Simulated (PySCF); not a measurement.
# C$_{4}$H$_{9}$PSi (SMILES C=CC(=C)[SiH2]P): what the fields show

The calculation's input:

```
{"job": {"kind": "uv", "xc": "CAM-B3LYP", "basis": "def2-SVPD", "nstates": 8, "ntriplets": 3}, "charge": 0, "multiplicity": 1}
C     -2.382904    -0.856753    -0.147193
C     -1.808003     0.297703    -0.457129
C     -0.376434     0.549718    -0.471357
C      0.078569     1.761234    -0.800592
Si     0.839518    -0.835420    -0.030282
P      2.906092    -0.027077    -0.357085
H     -1.807421    -1.723557     0.128033
H     -3.453266    -0.974731    -0.157683
H     -2.429627     1.143475    -0.729817
H     -0.581624     2.575713    -1.060534
H      1.135639     1.981685    -0.828064
H      0.623743    -1.288470     1.353893
H      0.696268    -1.988051    -0.930959
H      3.538371    -1.175835     0.075036
H      3.016663     0.568355     0.886165
```

Command:

```sh
OMP_NUM_THREADS=1 python probes_run.py task.json out
```

Geometry: GFN2-xTB.

The calculation used PySCF 2.14.0, CAM-B3LYP/def2-SVPD, SCF density, gas phase.

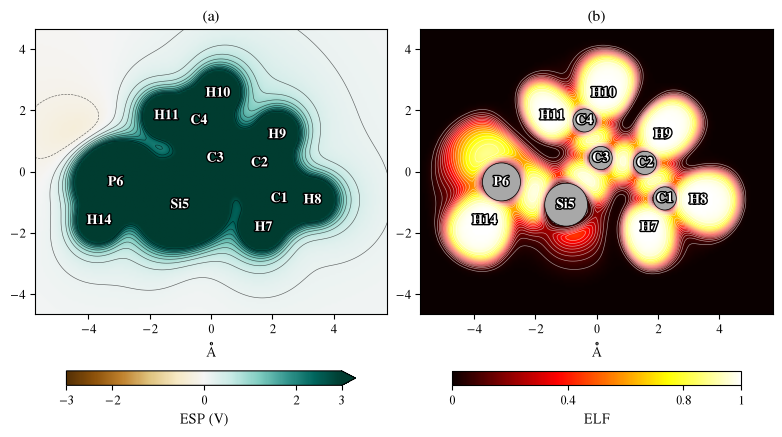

Figure 1. (a) molecular electrostatic potential; (b) ELF on the plane of atoms C3, C4 and H10. Grey discs cover the atomic cores in the ELF map.

What does the map show?

Answer.
- The plane passes through C, Si, P and H nuclei.
- C–C (1.33 Å): the ELF peaks at about 0.95 between the atoms; a multiple bond.
- C–Si (1.90 Å): the ELF peaks at about 1 between the atoms (a covalent bond).
- Si–P (2.24 Å): the ELF peaks at about 0.95 between the atoms; a covalent bond.
- C–H (1.08 Å): the ELF climbs to about 1 towards the hydrogen, as it does in any bond to H; an ordinary covalent bond to hydrogen.
- C–C (1.45 Å): the ELF peaks at about 0.95 between the atoms; localised, covalent bonding.
- The ELF also peaks beside P6, away from the bonds: lone-pair regions.
- In this plane, outside the dense part of the molecule, the potential is most negative (−0.3 V) near P6.

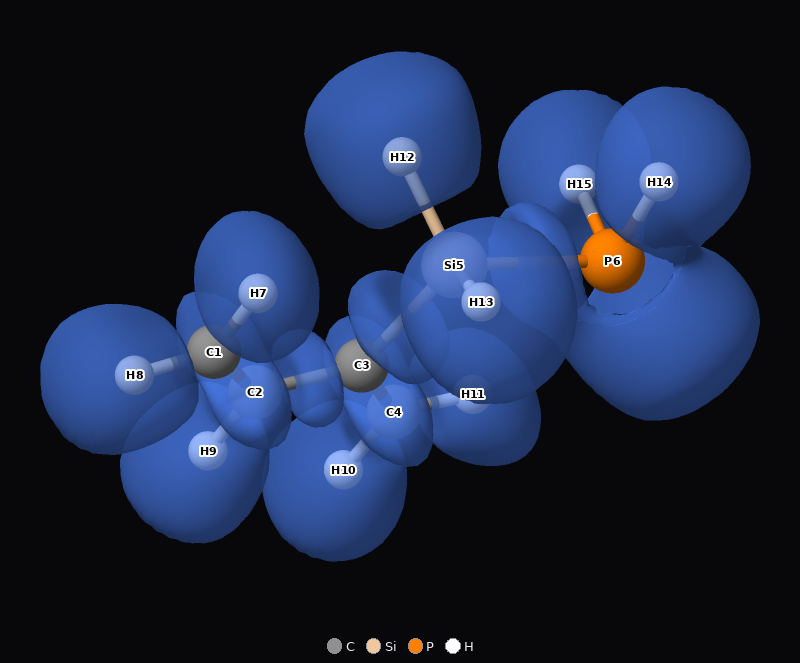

Figure 2. Isosurface of the ELF at 0.75 (blue), seen at an oblique angle. Only the valence region is drawn (cores and ρ < 0.01 e/Å³ removed).

Where are the electrons localised?

Answer. The ELF exceeds this value in three regions between bonded C–C atoms (shared pairs), one region between bonded C–Si atoms (shared pairs), seven regions around hydrogen nuclei and one joined region spread over several atoms (H, P), in which their bonds and any lone pairs are merged.

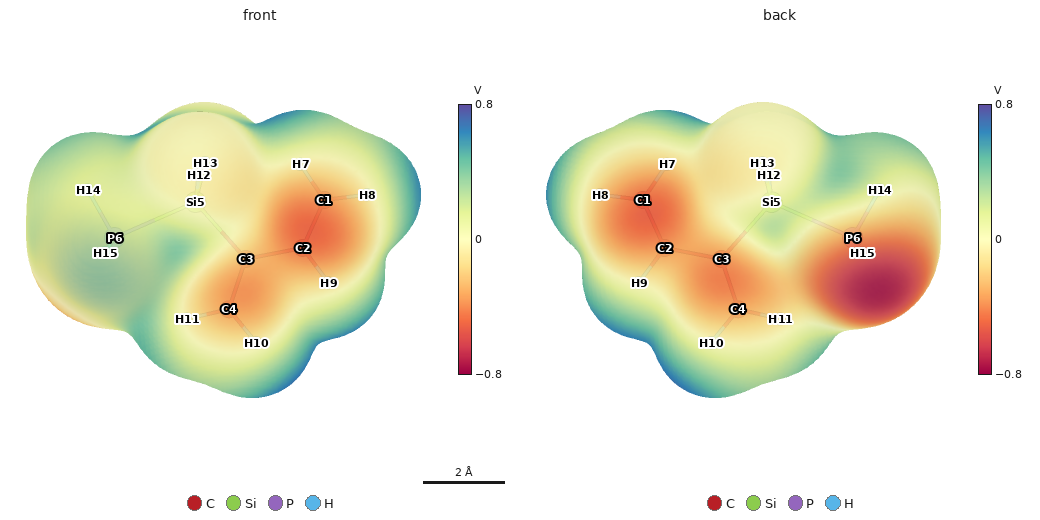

Figure 3. The molecular electrostatic potential painted on the density surface at 0.001 e/bohr³, seen from the front and from behind; red is negative and blue positive.

Which sites attract a positive test charge, and which a negative one?

Answer. A positive charge is drawn to the negative regions and a negative charge to the positive ones. The most negative region (about −0.7 V) lies over P6, the most positive (about +0.6 V) over H7, H9 and H10.

How polar is the molecule by this calculation?

Answer. Its dipole moment is 0.79 D.

Timing: the TDDFT CAM-B3LYP/def2-SVPD run behind this (15 atoms in its input) took 73 s of wall time on one thread of Arm Neoverse N1, with a peak memory of 0.91 GiB. The host was shared with other jobs, which can slow a run.
